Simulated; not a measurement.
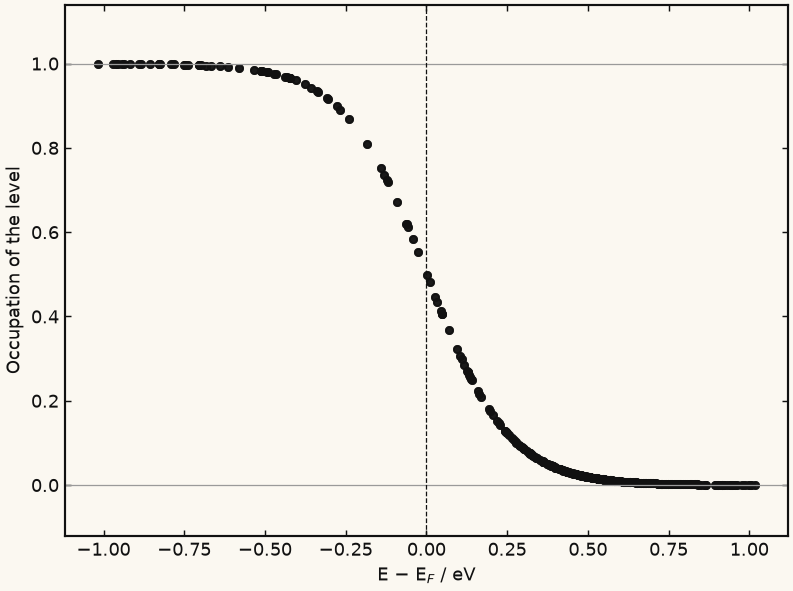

Occupations of the one-electron levels of the k mesh against their energy, from a run on CeSiRh₂, space group P1, 8 atoms in the cell, with the program.

### Which smearing scheme was used (Fermi-Dirac, Gaussian, Methfessel-Paxton or cold), and about what width?

Fermi-Dirac smearing with a width of 0.13 eV. The occupations stay between 0 and 1 and have long exponential tails; the slope at the Fermi level is 1/(4 × width).

Timing: the run behind this (8 atoms in its input) took 7.6 min on one thread (processor not recorded). The program was a development build.
